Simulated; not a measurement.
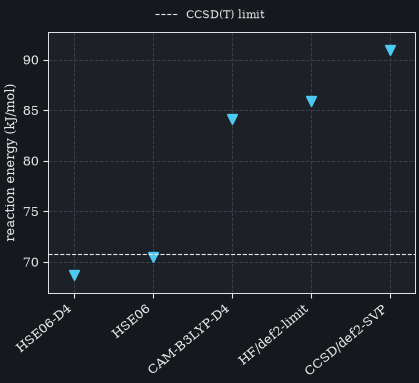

Electronic reaction energy of CH₅BOS (COBS) + BH₃S (BS) → B₂H₄S₂ (BSBS) + CH₄O (CO) (SMILES in brackets) at several levels (functionals in def2-TZVPP unless a basis is named), isolated molecules at PBE0-D4 triple-zeta geometries, minima by their frequencies, no zero-point or thermal terms. The line is frozen-core CCSD(T) at the basis limit (MP2 extrapolated from triple and quadruple zeta, plus CCSD(T) less MP2 in a smaller set). No dispersion term is added to HSE06. The distance of CCSD/def2-SVP to the limit includes basis error.

### What do zero-point energy and temperature add?

Zero-point change 3.6 kJ/mol; at 298.15 K and 1 bar the CCSD(T) limit plus thermal terms gives an enthalpy of reaction of 74.9 and a free energy of 74.4 kJ/mol (harmonic PBE0-D4 modes, ideal gas).

### Give the values.

| level | kJ/mol | less CCSD(T) limit |
| --- | --- | --- |
| HSE06-D4 | 68.7 | −2.1 |
| HSE06 | 70.5 | −0.3 |
| CAM-B3LYP-D4 | 84.1 | 13.3 |
| HF/def2-limit | 86.0 | 15.2 |
| CCSD/def2-SVP | 90.9 | 20.2 |
| CCSD(T) limit | 70.8 | 0.0 |

Caveats: one conformer of each flexible molecule.
